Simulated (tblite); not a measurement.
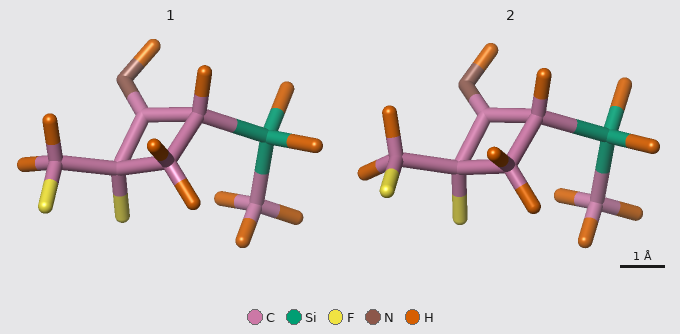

Two geometries of C$_{6}$H$_{11}$F$_{2}$NSi, drawn at one scale. One is the start of a relaxation, the other its converged end. A stick model, seen at a tilt.

Theory: tblite 0.8.0, GFN2-xTB geometry optimisation, gas phase. 

Q: Which geometry has the lower energy?

A: Structure 2 is the relaxed one. Over 88 geometry steps the energy falls by 0.259 eV. The atom that moves furthest after the best rigid fit is an F atom (0.45 Å). By element the largest moves are F 0.45 Å, H 0.33 Å, N 0.14 Å, C 0.09 Å, Si 0.07 Å. Among the contacts that change: C–Si 1.846 → 1.890 Å, C–N 1.282 → 1.250 Å, H–Si 1.495 → 1.467 Å, C–F 1.357 → 1.384 Å. Among the angles between lasting bonds that change: C–C–N 132.5° → 139.1°, C–N–H 110.7° → 115.3°, H–Si–H 107.0° → 110.8°.

The GFN2-xTB geometry optimisation behind this (21 atoms in its input) took 0.84 s (wall time) on one thread of Arm Neoverse V1, with a peak memory of 0.17 GiB. The host was shared with other jobs.
